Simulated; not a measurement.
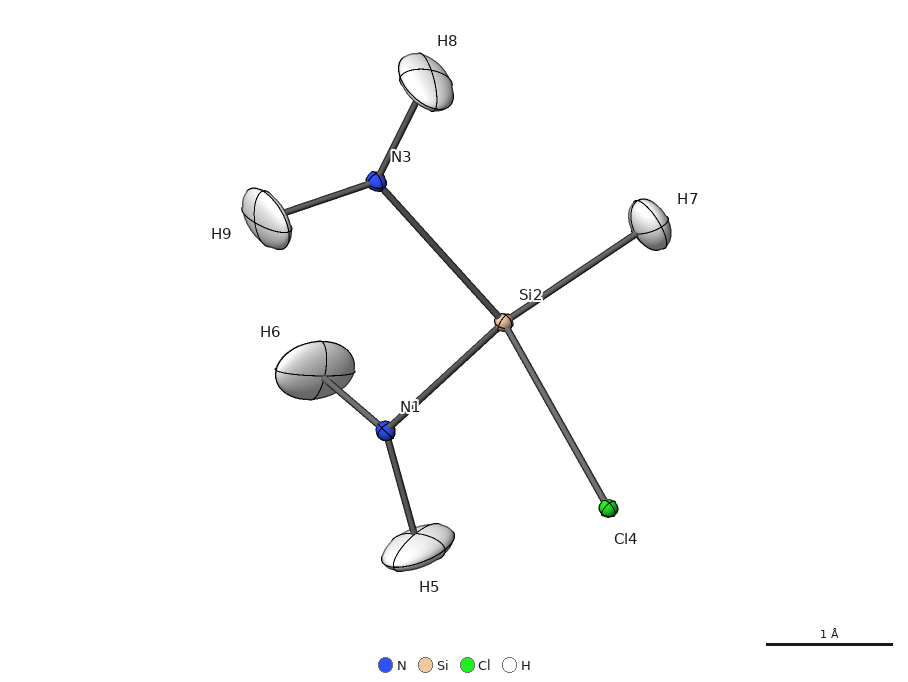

Displacement ellipsoids at the 50 % level, from the internal vibrations of the free molecule (harmonic, no overall translation or rotation; no half-axis is drawn under 0.075 Å). Vibrations computed with RKS PBE0-D4/def2-TZVP. Temperature: 200 K.

Which atom moves most?

Answer. H6, with U_eq = 0.0322 Å².

Does H9 move more along its bond or across it?

Answer. Across it: the root-mean-square amplitude is 0.070 Å along the bond and up to 0.241 Å across, since bending and torsion are softer than stretching.

Give the displacement parameters, one line for each set of equivalent atoms.

```csv
atom,U_eq (Å²),rms amplitudes (Å)
N1,0.0022,"0.034, 0.047, 0.057"
Si2,0.0010,"0.029, 0.031, 0.035"
N3,0.0021,"0.025, 0.042, 0.063"
Cl4,0.00065,"0.012, 0.028, 0.032"
H5,0.0315,"0.078, 0.162, 0.249"
H6,0.0322,"0.084, 0.158, 0.254"
H7,0.0169,"0.091, 0.143, 0.149"
H8,0.0276,"0.077, 0.144, 0.237"
H9,0.0289,"0.070, 0.155, 0.241"
```

Timing: the PBE0-D4/def2-TZVP vibrational analysis behind this (9 atoms in its input) needed 2.4 min of wall time on 2 threads (processor not recorded). The program was a development build.
